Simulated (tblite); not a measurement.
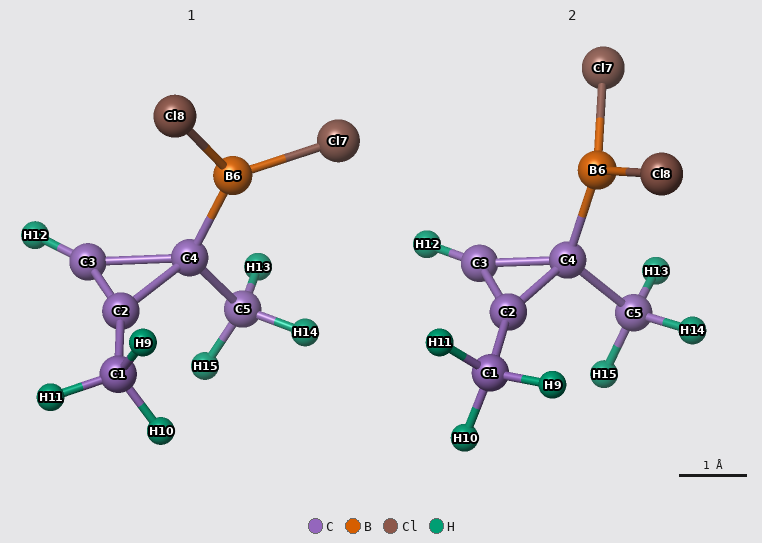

Two geometries of C5H7BCl2, drawn at one scale. One is the start of a relaxation, the other its converged end. The picture is a ball-and-stick view, seen from a free direction.

The calculation used GFN2-xTB geometry optimisation, gas phase (tblite). 

**Which one is relaxed?**

Structure 1 is the relaxed one. The energy falls by 191.7 kJ/mol in 153 geometry steps. Cl7 moves most after the best rigid fit: 2.14 Å. By element the largest moves are Cl 2.14 Å, H 1.18 Å, C 0.34 Å, B 0.26 Å. Near-neighbour distances that change, for instance: C2–C3 1.462 → 1.288 Å, C2–C4 1.405 → 1.542 Å, B6–Cl7 1.849 → 1.723 Å, B6–Cl8 1.849 → 1.734 Å. Among the angles between lasting bonds that change: C2–C4–C3 62.9° → 49.5°, C1–C2–C4 150.4° → 139.2°, C4–C3–H12 151.8° → 140.9°. Among other motions, torsion angles change about C1–C2 by about 65°.

The GFN2-xTB geometry optimisation behind this (15 atoms in its input) needed 3.8 s of wall time on one thread of Intel Xeon at 2.5 GHz, with a peak memory of 0.18 GiB. The host was shared with other jobs.
